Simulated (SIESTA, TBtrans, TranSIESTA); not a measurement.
# Green-function transport: 5 layers of Rh in Cu(100), on the host's in-plane sites (relaxed at zero bias, lead layers held), part 4 of 4

Which level of theory is enough for the transmission of 5 layers of Rh in Cu(100), on the host's in-plane sites (relaxed at zero bias, lead layers held)? The current runs along the third cell vector; the first and last atoms are layers of the leads.

SIESTA 5.4.2, TranSIESTA 5.4.2 and TBtrans 5.4.2; PBE, numerical atomic orbitals (DZP), PseudoDojo norm-conserving files converted to PSML; other levels are named step by step (the session's first sound run).

So far, conductance (G₀): step 6 (transmission at zero bias) 0.564; step 8 (case basis SZP, periodic cell) 0.513; step 10 (LDA PseudoDojo norm-conserving, case functional LDA, periodic …) 0.570.

In doubt: a PseudoDojo file used here is known to give poor structures and forces (step 12), which bears on pressures, cells, forces and phonons.

## Step 12: Transmission at zero bias

This step: PBE, numerical atomic orbitals (DZP), PseudoDojo norm-conserving files converted to PSML; Hamiltonian of the periodic cell between leads' self-energies (TBtrans 5.4.2).

TBT.fdf

```
TS.Voltage 0 eV
TBT.HS DEV.TSHS
%block TBT.k
  40 0 0 0.0
  0 40 0 0.0
  0 0 1 0.0
%endblock TBT.k
%block TBT.Contour.line
  from -0.62 eV to 0.62 eV
  delta 0.04 eV
  method mid-rule
%endblock TBT.Contour.line
TBT.T.Bulk true
TBT.DOS.Gf true
TBT.T.Eig 0
TBT.Elecs.Eta 0.0001 eV
%include DEV.fdf
```

On the command line:

```console
$ OMP_NUM_THREADS=1 mpirun -n 4 tbtrans TBT.fdf > dense.tbt0.out
```

The log of the run:

```text
[set-up: chosen lines alone; mixer, timer, moment and ruler lines and repeats of a warning are left out throughout]
                           *  WELCOME TO TBtrans  *
reinit: Reading from file TBT.fdf
reinit: System Label: DEV
tbt: Number of transport k-points = 802
tbt: Electronic temperature (reference)             =  300.0000 K
tbt: No applied bias
tbt:           >> Electrodes <<
tbt: >> Left
tbt:   Chemical shift                               =    0.000000 eV
tbt:   Electronic temperature                       =  300.000000 K
[...]
tbt:   Electronic temperature                       =  300.000000 K
tbt:   Electrode self-energy imaginary Eta          =  0.1000E-03 eV
ts:              >> TBtrans contour <<
 Left principal cell is perfect!
 Right principal cell is perfect!
Region (10): [A]-device
  [ 5 -- 14 ]
  [ 1 -- 4 ]
  [ 5 -- 8 ]
  [ 15 -- 18 ]
  [ 11 -- 14 ]
Region (4): [TRI] device region
tbt: [memory] sum of electrode and sparse: 6.638 MB
tbt: Estimated file size of DEV.TBT.nc: 32.750 MB
[...]
Currents (ensure entire Fermi function window):
Left -> Right, V [V] / I [A]:  0.00000     V /  0.00000     A
Left -> Right, V [V] / P [W]:  0.00000     V /  0.00000     W
```

It took 5.7 min on 4 MPI ranks of Arm Neoverse V1, shared host; peak memory 0.34 GiB.

One spin. The transmission by energy, zero at the Fermi level:

| energy (eV) | transmission |
| --- | --- |
| -0.600 | 0.442 |
| -0.520 | 0.452 |
| -0.440 | 0.473 |
| -0.400 | 0.496 |
| -0.320 | 0.519 |
| -0.240 | 0.552 |
| -0.160 | 0.570 |
| -0.120 | 0.564 |
| -0.040 | 0.544 |
| 0.000 | 0.553 |
| 0.040 | 0.571 |
| 0.080 | 0.587 |
| 0.120 | 0.583 |
| 0.160 | 0.573 |
| 0.240 | 0.543 |
| 0.320 | 0.535 |
| 0.400 | 0.484 |
| 0.440 | 0.513 |
| 0.520 | 0.552 |
| 0.600 | 0.592 |

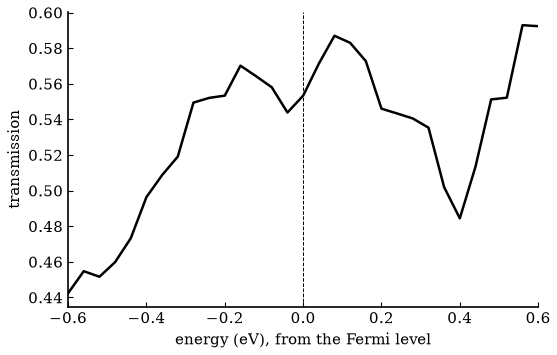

Transmission, plotted against energy.

The conductance is 0.559 G0, 0.99 % under that of the case periodic cell. The layers next to the electrodes carry up to 4.7 times the density of states of their neighbours, as a mean over the energy window, which a clean join to the bulk electrodes would not give, so these densities of states aren't the junction's own. In two junctions of this kind that were run again with their own Hamiltonian in the electrode layers, the excess vanished and the conductance moved by 4 and 5 % (one of them with a smaller broadening too); single k-points can move more. Per area that is a resistance of 0.00153 Ω µm², or 0.588 fΩ m² once the contact resistance of the lead's 0.9082 channels (thermal mean) is taken off.

## Step 13: Levels compared

This step: transmission of one junction over levels of basis, functional and code, with cost (SIESTA post-processed).

The levels are set side by side. They share one geometry, unless a row names other leads, so they differ by the settings that each row names.

Times from shared hosts; unsound rungs are left out. Ladder, by row:

| level | program | T at E_F, sum over listed spins | conductance (G0) | r.m.s. of T(E) from the first row | core-minutes, all zero-bias steps |
| --- | --- | --- | --- | --- | --- |
| periodic cell | TBtrans | 0.5584 | 0.5644 | 0 | 19.55 |
| basis SZP, periodic cell | TBtrans | 0.5068 | 0.513 | 0.04654 | 10.73 |
| functional LDA, periodic cell | TBtrans | 0.5616 | 0.57 | 0.0128 | 19.87 |
| periodic cell, transverse k mesh 40×40 | TBtrans | 0.5533 | 0.5589 | 0.02117 | 36.54 |

1e-10 stands for smaller values and for energies where a level's lead has no channel. Table of transmission by energy, zero at the Fermi level:

| energy (eV) | periodic cell | basis SZP, periodic cell | functional LDA, periodic cell | periodic cell, transverse k mesh … |
| --- | --- | --- | --- | --- |
| -0.600 | 0.464 | 0.435 | 0.465 | 0.442 |
| -0.560 | 0.484 | 0.430 | 0.480 | 0.455 |
| -0.440 | 0.470 | 0.455 | 0.471 | 0.473 |
| -0.280 | 0.544 | 0.490 | 0.534 | 0.549 |
| -0.160 | 0.570 | 0.495 | 0.563 | 0.570 |
| -0.120 | 0.578 | 0.525 | 0.571 | 0.564 |
| 0.000 | 0.558 | 0.507 | 0.562 | 0.553 |
| 0.120 | 0.596 | 0.545 | 0.611 | 0.583 |
| 0.160 | 0.590 | 0.553 | 0.597 | 0.573 |
| 0.280 | 0.569 | 0.514 | 0.581 | 0.541 |
| 0.440 | 0.500 | 0.464 | 0.494 | 0.513 |
| 0.600 | 0.615 | 0.551 | 0.622 | 0.592 |

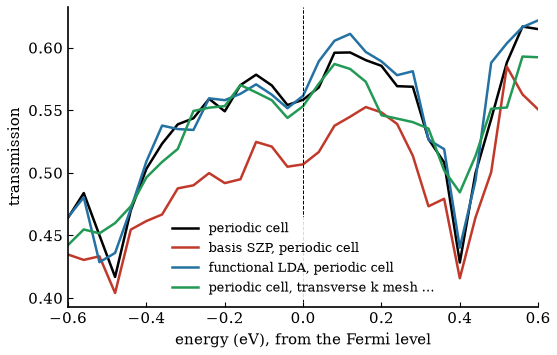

Transmission against energy.

## Step 14: Outcome

| Item | Value |
| --- | --- |
| conductance, periodic cell | 0.564 G₀ |
| conductance, basis SZP, periodic cell | 0.513 G₀ |
| conductance, functional LDA, periodic cell | 0.570 G₀ |
| conductance, periodic cell, transverse k mesh 40×40 | 0.559 G₀ |
| largest force component left on a free atom in the relaxation shown, at its settings | 0.0453 eV/Å |

In words: The conductance is 0.564 G0 by periodic cell and spans 0.513 (basis SZP, periodic cell) to 0.570 G0 (functional LDA, periodic cell) over the 4 levels of the ladder counted here; side tests aren't counted. So the choice hardly matters here. In the case periodic cell the junction passes 63 % of what the lead's channels allow. Among rungs that give a conductance the cost spans 11 to 37 core-minutes on shared hosts, where costs within about 30 % count as alike and the number of cycles enters too; among the ladder's rungs the cheapest within 10 % of the conductance by periodic cell is basis SZP, periodic cell, a match at the Fermi level that need not hold over the whole curve. T(E) is not on one transverse mesh throughout (20×20 and 40×40), so differences between cases hold the meshes' errors too. The join to the bulk electrodes is poor in 4 of the transmission runs shown, as the density of states beside them shows, so differences of a few per cent between cases aren't significant. The film keeps the host's in-plane lattice and layer stacking, a strained phase that need not be stable. Of the session's 16 records, 4 are not shown: repeated electrode runs and relaxations, cycles of the same form as earlier ones, some side tests of settings, or summaries that rest on unsound runs.

[Logs are printed without paths, hosts, clocks, repeated set-up lines and the standing remarks that a program may print on its own settings, such as how far it seeks lower states.]

[Hosts, paths, dates, database ids (printed as entryN), source tags and the programs' standing remarks are cut or masked in the printed files.]

[The hand estimate by Mott's formula is printed only where it lies within 25 % of the full integral.]
